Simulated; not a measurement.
# What SrZrO3 (model cell, started as cubic perovskite with Zr in the octahedra) distorts into

Aim: this structure of SrZrO3 (model cell, started as cubic perovskite with Zr in the octahedra) is to be tested for unstable modes, and one is followed downhill.

Calculated with an electronic-structure code; DFT LDA, scalar-relativistic, plane waves, PAW; PAW set soft_1.

The structure was built from a prototype and need not be the compound's stable phase.

## 1. Set-up

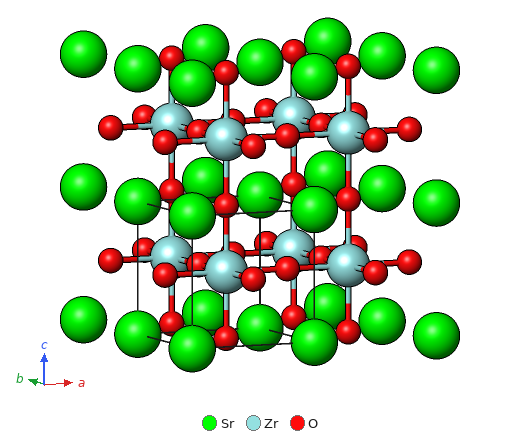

Start, viewed slightly off an axis; strontium green, zirconium light teal, oxygen red. 2×2×2 cells are drawn. Some periodic images of atoms are drawn too.

## 2. Response at finite wavevector

The cell comes from relaxations at this level that are not shown. Stability and thermal properties need the whole zone. Linear response on a 4×4×4 q mesh gives force constants as far as a supercell of that size would, and the tensors from the zone-centre run are typed in so that the long-range dipole term is interpolated apart.

Contents of input.yaml:

```yaml
crystal:
  lattice:
    - [4.0956561794, 0.0, 0.0]
    - [0.0, 4.0956561794, 0.0]
    - [0.0, 0.0, 4.0956561794]
  atoms:
    - { symbol: Sr, position: [0.0, 0.0, 0.0] }
    - { symbol: Zr, position: [0.5, 0.5, 0.5] }
    - { symbol: O, position: [0.5, 0.5, 0.0] }
    - { symbol: O, position: [0.5, 0.0, 0.5] }
    - { symbol: O, position: [0.0, 0.5, 0.5] }
kpoints:
  mp_grid: { grid: [8, 8, 8] }
hamiltonian:
  xc: lda
  pseudopotentials: { kind: paw, paw: { folder: soft_1 }, xc_functional: pbe }
scf:
  occupations: { method: fixed }
output:
  eigenvalues: true
phonons:
  method: dfpt
  qmesh: [4, 4, 4]
  temperatures: { t_max: 1000, t_step: 50 }
  qpath:
    path:
      - [[0.0, 0.0, 0.0], [0.0, 0.5, 0.0], [0.5, 0.5, 0.0], [0.0, 0.0, 0.0], [0.5, 0.5, 0.5], [0.0, 0.5, 0.0]]
      - [[0.5, 0.5, 0.5], [0.5, 0.5, 0.0]]
    npoints: 10
  non_analytic_term:
    high_frequency_dielectric_tensor: [[4.6136, 0.0, 0.0], [0.0, 4.6136, 0.0], [0.0, 0.0, 4.6136]]
    born_effective_charges:
      - { species: Sr, tensor: [[2.5732, 0.0, 0.0], [0.0, 2.5732, 0.0], [0.0, 0.0, 2.5732]] }
      - { species: Zr, tensor: [[5.9955, 0.0, 0.0], [0.0, 5.9955, 0.0], [0.0, 0.0, 5.9955]] }
      - { species: O, tensor: [[-1.8704, 0.0, 0.0], [0.0, -1.8704, 0.0], [0.0, 0.0, -4.8279]] }
      - { species: O, tensor: [[-1.8704, 0.0, 0.0], [0.0, -4.8279, 0.0], [0.0, 0.0, -1.8704]] }
      - { species: O, tensor: [[-4.8279, 0.0, 0.0], [0.0, -1.8704, 0.0], [0.0, 0.0, -1.8704]] }
    source: "zone-centre run at this cell"
```

The run is started by

```
$ dft run input.yaml --threads 4 --pin off --max-ram 16384MiB --backend cpu --events-out ev --progress --plain --runs-dir out
```

Numbers of over 12 decimals in the logs are rounded to 6 here.

Output:

```text
Engine: dft, x86_64-unknown-linux-gnu
Pseudopotentials: kind: paw
Pseudopotential: Sr, paw, valence charge 10, recommended cutoff 420 eV (normal), soft_1/Sr.paw
Pseudopotential: Zr, paw, valence charge 12, recommended cutoff 420 eV (normal), soft_1/Zr.paw
Pseudopotential: O, paw, valence charge 6, recommended cutoff 420 eV (normal), soft_1/O.paw
Functional definition: SPW92
  exchange = slater_x
  correlation = pw_c
Crystal: 5 atoms, lattice volume = 68.702 Å³
Basis set: ecut = 420 eV, 1357 PW (Γ), exchange–correlation on 60×60×60 points (8 copies of the dense FFT grid, shifted against one another)
Bands: 25, of which v1, the nominal top of the filled ones, is band 20 counted from 1 (19 counted from 0)
Symmetry: 48 space group operations
k-points: 35 of 512
Non-local potential: Sr, projectors of the file, l = 0: 3, l = 1: 2, l = 2: 2
Non-local potential: Zr, projectors of the file, l = 0: 3, l = 1: 2, l = 2: 2, l = 3: 1
Non-local potential: O, projectors of the file, l = 0: 2, l = 1: 2, l = 2: 1
PAW form: soft (Blöchl's): semilocal exchange-correlation on the pseudo side does not see the compensation charge
PAW frozen core: Sr, regenerated for the run's functional, and the local potential with it (the file was generated under x = pbe(κ = 0.804, μ = 0.219515), c = pbe(β = 0.066725))
PAW frozen core: Zr, regenerated for the run's functional, and the local potential with it (the file was generated under x = pbe(κ = 0.804, μ = 0.219515), c = pbe(β = 0.066725))
PAW frozen core: O, regenerated for the run's functional, and the local potential with it (the file was generated under x = pbe(κ = 0.804, μ = 0.219515), c = pbe(β = 0.066725))
PAW one-centre angular grid: Sr, 110 points (default); XC on 64 Gauss nodes
PAW one-centre angular grid: Zr, 590 points (default); XC on 64 Gauss nodes
PAW one-centre angular grid: O, 110 points (default); XC on 64 Gauss nodes
Initial density: superposition of atomic densities (chi_scale 0.1, normalization cell, long waves kept (reshape's long-wave potential 0.00 eV rms))
Initial wavefunctions: pseudopotential atomic-orbital guess
Functional: x = slater, c = lda
SCF iter   1: F=—  HF=-9197.177080 eV  |F-HF|=—  |Δ(HF+E_count)|=         —  Δρ=5.65e-2  dr2=1.50e0  ethr=3.10e-3  ⟨swp⟩=5.5  Hψ=4085  notcnv=0  defer=76
preconditioner: auto → Resta (q_TF=auto, 2.493 Å⁻¹)  ε∞=3.7  [insulator: Δε(μ)=2.746 eV  Ē_g=16.310 eV  n_scr=18 (ndim 8)  ℏωp=26.9 eV  f_vac=0.000  ε∞_Penn≈3.7]
SCF iter   2: F=—  HF=-9196.918664 eV  |F-HF|=—  |Δ(HF+E_count)|=   2.58e-1  Δρ=2.56e-2  dr2=4.00e-1  ethr=3.10e-3  ⟨swp⟩=2.9  Hψ=1827  notcnv=0  defer=76
SCF iter   3: F=—  HF=-9196.871099 eV  |F-HF|=—  |Δ(HF+E_count)|=   4.76e-2  Δρ=1.40e-2  dr2=8.63e-2  ethr=9.99e-4  ⟨swp⟩=2.3  Hψ=1480  notcnv=0  defer=90
SCF iter   4: F=—  HF=-9196.856936 eV  |F-HF|=—  |Δ(HF+E_count)|=   1.42e-2  Δρ=2.84e-3  dr2=3.36e-3  ethr=2.16e-4  ⟨swp⟩=2.5  Hψ=1506  notcnv=0  defer=92
SCF iter   5: F=—  HF=-9196.857585 eV  |F-HF|=—  |Δ(HF+E_count)|=   6.49e-4  Δρ=2.73e-4  dr2=3.98e-5  ethr=8.39e-6  ⟨swp⟩=2.0  Hψ=1591  notcnv=0  defer=97
SCF iter   6: F=—  HF=-9196.857603 eV  |F-HF|=—  |Δ(HF+E_count)|=   1.80e-5  Δρ=7.36e-5  dr2=3.73e-6  ethr=9.96e-8  ⟨swp⟩=2.1  Hψ=1446  notcnv=0  defer=89
SCF iter   7: F=—  HF=-9196.857612 eV  |F-HF|=—  |Δ(HF+E_count)|=   8.26e-6  Δρ=1.40e-5  dr2=1.70e-7  ethr=9.32e-9  ⟨swp⟩=2.1  Hψ=1148  notcnv=0  defer=83
SCF iter   8: F=—  HF=-9196.857612 eV  |F-HF|=—  |Δ(HF+E_count)|=   8.15e-9  Δρ=2.43e-6  dr2=3.95e-9  ethr=4.25e-10  ⟨swp⟩=2.2  Hψ=1275  notcnv=0  defer=83
SCF iter   9: F=—  HF=-9196.857612 eV  |F-HF|=—  |Δ(HF+E_count)|=  1.86e-10  Δρ=3.80e-7  dr2=5.63e-11  ethr=9.88e-12  ⟨swp⟩=2.1  Hψ=1489  notcnv=0  defer=83
SCF iter  10: F=-9196.857612 eV  HF=-9196.857612 eV  |F-HF|=3.64e-12  |Δ(HF+E_count)|=  1.82e-11  Δρ=3.92e-8  dr2=8.64e-13  ethr=1.00e-12  ⟨swp⟩=15.2  Hψ=6272  notcnv=0
SCF 1 converged in 10 iterations: F = -9196.857612 eV  dr2 = 8.64e-13
  greatest PAW one-centre occupation: 0.995 electrons in one spin orbital (limit 2), on the Zr atom at site 1 (counted from 0), in its partial waves of l = 0
NSCF: frozen V_eff on 35 k-points
NSCF: frozen V_eff on 125 k-points
DFPT response loops at q = (0, 0, 0) (fractional): preconditioner auto → none (the input reference at scf.mixing.eps_inf says where Resta's filter doesn't serve); β = 0.50; Broyden in place of MSR1
NSCF: frozen V_eff on 400 k-points
DFPT response loops at q = (0, 0, 0.25) (fractional): preconditioner auto → Resta (q_TF=auto, 2.493 Å⁻¹)  ε∞=4.2 (no band partly filled); β = 1.00, the filter's whole step (`scf.mixing.beta` (0.50) is not read by the response loops at its default; to damp them type it under 1.00, their step now; it binds the ground state too); Broyden in place of MSR1
NSCF: frozen V_eff on 250 k-points
DFPT response loops at q = (0, 0, -0.5) (fractional): mixed as the last ones told, above
NSCF: frozen V_eff on 640 k-points
DFPT response loops at q = (0, 0.25, 0.25) (fractional): mixed as the last ones told, above
NSCF: frozen V_eff on 400 k-points
DFPT response loops at q = (0, 0.25, -0.5) (fractional): mixed as the last ones told, above
NSCF: frozen V_eff on 250 k-points
DFPT response loops at q = (0, -0.5, -0.5) (fractional): mixed as the last ones told, above
NSCF: frozen V_eff on 1024 k-points
DFPT response loops at q = (0.25, 0.25, 0.25) (fractional): preconditioner auto → none (the input reference at scf.mixing.eps_inf says where Resta's filter doesn't serve); β = 0.50; Broyden in place of MSR1
NSCF: frozen V_eff on 640 k-points
DFPT response loops at q = (0.25, 0.25, -0.5) (fractional): preconditioner auto → Resta (q_TF=auto, 2.493 Å⁻¹)  ε∞=4.2 (no band partly filled); β = 1.00, the filter's whole step (`scf.mixing.beta` (0.50) is not read by the response loops at its default; to damp them type it under 1.00, their step now; it binds the ground state too); Broyden in place of MSR1
NSCF: frozen V_eff on 400 k-points
DFPT response loops at q = (0.25, -0.5, -0.5) (fractional): mixed as the last ones told, above
NSCF: frozen V_eff on 250 k-points
DFPT response loops at q = (-0.5, -0.5, -0.5) (fractional): preconditioner auto → none (the input reference at scf.mixing.eps_inf says where Resta's filter doesn't serve); β = 0.50; Broyden in place of MSR1
SCF converged after 10 iterations
Free energy (F): -9196.857612 eV
Harris-Foulkes:  -9196.857612 eV  (|F-HF|=3.64e-12)
Internal energy: -9196.857612 eV  (E = F + TS)
E sigma→0 (E₀):  -9196.857612 eV
Fermi energy:    9.115128 eV
--- Per-component energies (eV) ---
  E_band       = -163.403113
  E_kinetic    = 1057.759765
  E_local      = -2245.298512  (includes V_loc(G=0)·N_el)
  E_nonlocal   = 476.047066
  E_hartree    = 718.547603
  E_xc         = -541.985068
  E_vxc        = -614.340686  (∫ρ·V_xc dr)
  E_paw        = -5906.176364  (= ΣΔE_a)
  E_vpaw       = -274.668264  (= ΣTr[D̂ρ^β])
  E_aug_tail   = 0.002331  (compensation charges beyond the density's cutoff)
  E_ewald      = -2756.709732
  E_core_change = 0.955299  (= ΣΔE_core)
  E_smearing   = -0.000000  (= −TS)
  E_closure    = 0.000000  (closes the sum)
  Σ components = -9196.857612   (vs F -9196.857612, Δ=0.00e0)
--- Band table (eV; the first three rows and the last of 35) ---
  k-point 0: bands = [... 16 lower, 8.0471, 8.8935, 8.8935, 8.8935, 12.4444, 12.4444, 12.4444, 13.7462, ... 1 higher]
  k-point 1: bands = [... 16 lower, 7.9294, 8.3630, 8.8547, 8.8547, 12.5036, 12.8305, 12.8305, 14.0813, ... 1 higher]
  k-point 2: bands = [... 16 lower, 7.5511, 7.6705, 8.8007, 8.8007, 12.6594, 13.7390, 13.7390, 14.6915, ... 1 higher]
  k-point 34: bands = [... 16 lower, 5.5662, 9.1151, 9.1151, 9.1151, 15.2975, 15.2975, 15.2975, 16.6864, ... 1 higher]
--- Phonons (Γ-DFPT): 4 representative perturbations + reference (Σ response iterations 12) ---
  ASR residual: 5.887e-5 → 0.000e0 eV/Å²; symmetrization residual: 1.669e-6 eV/Å²
  ASR residual per site (eV/Å²): 5.89e-5 2.29e-5 9.25e-6 9.25e-6 9.25e-6
  Γ frequencies (cm⁻¹): -95.58 -95.58 -95.58 0.00 0.00 0.00 54.28 54.28 54.28 192.11 192.11 192.11 593.34 593.34 593.34
--- Phonons (arbitrary-q DFPT): 10 irreducible q on the 4×4×4 mesh ---
  q = [0.0000, 0.0000, 0.0000] (star 1, of the zone-centre solve; hermiticity 1.83e-7, symmetrization 8.20e-14): -95.58 -95.58 -95.58 -0.00 -0.00 0.00 54.28 54.28 54.28 192.11 192.11 192.11 593.34 593.34 593.34
  q = [0.0000, 0.0000, 0.2500] (star 6, 9 solved perturbations in 1560 linear systems a pass and spin channel, the states on 200 of 512 k-point pairs; hermiticity 1.54e-7, symmetrization 6.78e-14): -64.30 -64.30 38.07 38.07 102.81 115.30 137.30 137.30 176.99 196.32 196.32 373.67 590.08 590.08 797.67
  q = [0.0000, 0.0000, -0.5000] (star 3, 9 solved perturbations in 975 linear systems a pass and spin channel, the states on 125 of 512 k-point pairs; hermiticity 1.55e-7, symmetrization 3.34e-14): 26.72 26.72 38.48 38.48 131.72 140.91 159.03 159.03 214.84 222.77 222.77 410.76 586.52 586.52 805.10
  q = [0.0000, 0.2500, 0.2500] (star 12, 9 solved perturbations in 2460 linear systems a pass and spin channel, the states on 320 of 512 k-point pairs; hermiticity 1.27e-7, symmetrization 7.90e-15): -104.72 -60.57 -18.86 68.79 108.37 137.99 160.70 166.25 197.46 244.67 286.05 374.84 586.90 623.86 818.51
  q = [0.0000, 0.2500, -0.5000] (star 12, 15 solved perturbations on 200 of 512 k-point pairs; hermiticity 1.38e-7, symmetrization 2.24e-14): -122.84 -31.76 -22.43 46.31 121.59 149.88 182.68 184.27 222.45 290.62 310.14 399.41 583.43 629.06 829.48
  q = [0.0000, -0.5000, -0.5000] (star 3, 9 solved perturbations in 975 linear systems a pass and spin channel, the states on 125 of 512 k-point pairs; hermiticity 9.09e-8, symmetrization 1.57e-14): -182.87 -65.96 -65.96 59.68 136.69 179.82 179.82 222.18 222.18 361.70 361.70 373.75 580.07 642.87 847.32
  q = [0.2500, 0.2500, 0.2500] (star 8, 4 solved perturbations in 1376 linear systems a pass and spin channel, the states on 512 of 512 k-point pairs; hermiticity 1.36e-7, symmetrization 5.84e-14): -118.02 -89.47 -89.47 49.01 49.01 74.02 229.97 237.53 237.53 294.58 294.58 372.02 619.52 619.52 837.26
  q = [0.2500, 0.2500, -0.5000] (star 12, 9 solved perturbations in 2460 linear systems a pass and spin channel, the states on 320 of 512 k-point pairs; hermiticity 1.28e-7, symmetrization 4.56e-14): -140.72 -105.90 -90.03 42.47 43.28 75.39 231.75 249.43 298.73 312.01 314.64 388.22 615.13 629.30 848.85
  q = [0.2500, -0.5000, -0.5000] (star 6, 9 solved perturbations in 1560 linear systems a pass and spin channel, the states on 200 of 512 k-point pairs; hermiticity 1.34e-7, symmetrization 1.50e-14): -188.74 -128.02 -128.02 54.90 54.90 59.07 247.14 297.18 297.18 356.89 356.89 363.31 616.43 637.58 863.31
  q = [-0.5000, -0.5000, -0.5000] (star 1, 4 solved perturbations in 350 linear systems a pass and spin channel, the states on 125 of 512 k-point pairs; hermiticity 2.43e-9, symmetrization 9.85e-14): -194.57 -194.57 -194.57 54.37 54.37 54.37 325.96 325.96 325.96 352.47 352.47 352.47 632.18 632.18 876.05
  sum rule: each row above includes the acoustic sum rule's correction from the zone centre's row sums; it moved no ω² by more than (0.43 cm⁻¹)²
  mesh force constants: q→R imaginary residual 1.29e-18; ASR residual 5.887e-5 → 0.000e0 eV/Å²; symmetrization residual 1.776e-14 eV/Å²
  interpolated dispersion: 63 rows × 15 modes
  density of states and harmonic sums: on the 16×16×16 q-mesh, interpolated from the force constants of a 4×4×4 supercell (with the dipole–dipole term of supplied tensors)
  largest difference from the sums on the solved wave vectors: F 4.87e-2 eV, S 6.63e-5 and C_V 1.78e-5 eV/K
  zero-point energy: 0.242331 eV/cell   skipped modes (ω ≤ 0): 425, of them read as no rigid motion or as one in doubt: 422 (2.608e0 modes/cell left out, lowest -194.57 cm⁻¹)   left out of the sums: 1.74e-1 of the cell's modes: C_V's classical limit lies that fraction below 3 k_B per atom; for a crystal, a wire or a layer, F and S can be off by more, and a phonons.interpolated_qmesh denser along its periods is the remedy for the sampling
```

Wall time 4.6 min (4 threads of Intel Xeon 6975P-C (Granite Rapids), shared host); peak memory 2.2 GiB; 18 min of CPU time.

Reading the cycles: dr2 is the Hartree energy of the density residual (eV), the measure of convergence; HF is the Harris–Foulkes estimate of the energy, which meets the free energy F at convergence.

Numbers from this step:

```
gap on the k-mesh                                       : 3.329 eV
volume per atom                                         : 13.74 Å³
sum-rule residual before enforcement                    : 5.89e-5 eV/Å²
lowest frequency on the path                            : -194.6 cm⁻¹
point group                                             : m-3m
highest frequency on the path or at a solved wavevector : 876.0 cm⁻¹
highest optical mode at the zone centre (no LO-TO term) : 593.3 cm⁻¹
lowest optical zone-centre mode                         : -95.58 cm⁻¹
lowest mode on the q mesh (acoustic modes at Γ apart)   : -194.6 cm⁻¹
```

Frequencies (cm⁻¹) solved at each irreducible wavevector; negative means imaginary. Frequencies by wavevector, by row:

```
q in reciprocal lattice units  star  mode 1  mode 2  mode 3  mode 4  mode 13  mode 14  mode 15
                        0 0 0     1   -95.6   -95.6   -95.6       0    593.3    593.3    593.3
                     0 0 0.25     6   -64.3   -64.3    38.1    38.1    590.1    590.1    797.7
                     0 0 -0.5     3    26.7    26.7    38.5    38.5    586.5    586.5    805.1
                  0 0.25 0.25    12  -104.7   -60.6   -18.9    68.8    586.9    623.9    818.5
                  0 0.25 -0.5    12  -122.8   -31.8   -22.4    46.3    583.4    629.1    829.5
                  0 -0.5 -0.5     3  -182.9     -66     -66    59.7    580.1    642.9    847.3
               0.25 0.25 0.25     8    -118   -89.5   -89.5      49    619.5    619.5    837.3
               0.25 0.25 -0.5    12  -140.7  -105.9     -90    42.5    615.1    629.3    848.9
               0.25 -0.5 -0.5     6  -188.7    -128    -128    54.9    616.4    637.6    863.3
               -0.5 -0.5 -0.5     1  -194.6  -194.6  -194.6    54.4    632.2    632.2      876
```

Interpolated from a 4×4×4 q mesh, with the LO-TO term (at Γ the limit along the path; where Γ stands inside the path, tables give the limit on arrival). Phonon branches along the path, in cm⁻¹:

```
    point  branch 1  branch 2  branch 3  branch 4  branch 12  branch 13  branch 14  branch 15
        Γ       -96       -96         0         0        340        593        593        785
        X        27        27        38        38        411        586        586        805
        M      -183       -66       -66        60        374        580        643        847
        Γ       -96       -96         0         0        340        593        593        785
        R      -195      -195      -195        54        352        632        632        876
        X        27        27        38        38        411        586        586        805
jump to R      -195      -195      -195        54        352        632        632        876
        M      -183       -66       -66        60        374        580        643        847
```

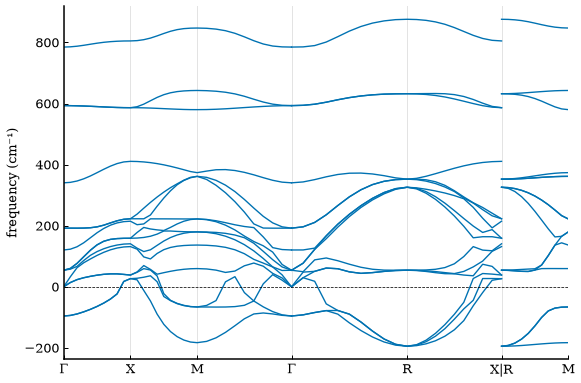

Phonon branches along the path.

Symmetry leaves 10 wavevectors to solve. The lowest mode among them, the acoustic zeros apart, lies at q = (-0.5, -0.5, -0.5) and is imaginary, 194.6i cm⁻¹, so the energy falls along it.

## 3. The mode frozen in, largest atomic shift 0 Å

The mode followed lies at q = (-0.5, -0.5, -0.5) with frequency 194.6i cm⁻¹ and is 3-fold degenerate, the softest among the wavevectors solved. At small amplitude the distorted cell has space group no. 167 by a symmetry search on the positions. The undistorted cell that holds it gives the zero of energy on the same k mesh.

System of this step: SrZrO3 (model cell, started as cubic perovskite with Zr in the octahedra). Symmetry: Pm-3m, No. 221, cubic system. The conventional cell has a = 4.096 Å, b = 4.096 Å, c = 4.096 Å, α = 90.00°, β = 90.00°, γ = 90.00°. Nearest to Sr lie 12 O at 2.90 Å. Nearest to Zr lie 6 O at 2.05 Å. Nearest to O lie 2 Zr at 2.05 Å and 4 Sr at 2.90 Å. Farther neighbours and most contacts between anions are not listed.

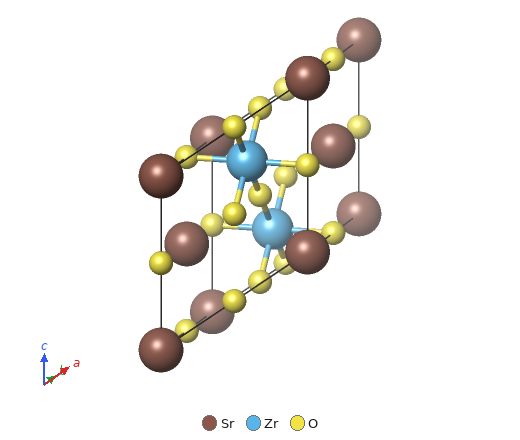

The cell of this step (strontium brown, zirconium blue, oxygen yellow). Some periodic images of atoms are drawn too.

Contents of input.yaml:

```yaml
crystal:
  lattice:
    - [4.0956561794, 4.0956561794, 0.0]
    - [4.0956561794, 0.0, 4.0956561794]
    - [4.0956561794, 0.0, -4.0956561794]
  atoms:
    - { symbol: Sr, position: [0.0, 0.0, 0.0] }
    - { symbol: Sr, position: [0.0, 0.5, 0.5] }
    - { symbol: Zr, position: [0.5, 0.25, 0.75] }
    - { symbol: Zr, position: [0.5, 0.75, 0.25] }
    - { symbol: O, position: [0.5, 0.0, 0.0] }
    - { symbol: O, position: [0.5, 0.5, 0.5] }
    - { symbol: O, position: [0.0, 0.5, 0.0] }
    - { symbol: O, position: [0.0, 0.0, 0.5] }
    - { symbol: O, position: [0.5, 0.0, 0.5] }
    - { symbol: O, position: [0.5, 0.5, 0.0] }
kpoints:
  mp_grid: { grid: [6, 6, 6] }
hamiltonian:
  xc: lda
  pseudopotentials: { kind: paw, paw: { folder: soft_1 }, xc_functional: pbe }
scf:
  occupations: { method: gaussian, width: 0.02 }
output:
  forces: true
  stress: true
  eigenvalues: true
```

Output:

```text
[...]
Crystal: 10 atoms, lattice volume = 137.404 Å³
Basis set: ecut = 420 eV, 2733 PW (Γ)
Bands: 50, of which v1, the nominal top of the filled ones, is band 40 counted from 1 (39 counted from 0)
Symmetry: 96 space group operations
[...]
k-points: 16 of 216
[...]
k-point 0: bands = [... 36 lower, 8.8934, 9.1151, 9.1151, 9.1151, 12.4444, 12.4444, 12.4444, 13.7462, ... 5 higher]
  k-point 1: bands = [... 36 lower, 8.6374, 8.9415, 8.9415, 9.0351, 12.7759, 12.8070, 12.8070, 14.1891, ... 5 higher]
  k-point 2: bands = [... 36 lower, 8.2917, 8.5682, 8.5682, 8.8235, 13.5376, 13.5376, 13.6301, 15.0579, ... 5 higher]
  k-point 15: bands = [... 36 lower, 8.1456, 8.5280, 8.6494, 8.8343, 13.5091, 14.6359, 15.1292, 15.1858, ... 5 higher]
[key lines of the parts left out:]
SCF converged after 8 iterations
Free energy (F): -18393.715314 eV
Fermi energy:    10.779764 eV
P = ⅓ Tr σ = -0.0029 GPa (-0.029 kbar)
```

The job ended after 1 s (4 threads; peak memory 0.55 GiB; 3.5 s of CPU time).

This step gave:

| Quantity | Value |
| --- | --- |
| pressure | -0.002924 GPa |
| energy from the undistorted cell | 0 meV/atom |

At this level the gap is 3.33 eV on the k-mesh of the self-consistent run, which can miss the band edges.

(Continued in part 2 of 3.)

[Logs are printed without paths, hosts, clocks, repeated set-up lines and the standing remarks that a program may print on its own settings, such as how far it seeks lower states.]

[Hosts, paths, dates, database ids (printed as entryN), source tags and the programs' standing remarks are cut or masked in the printed files.]
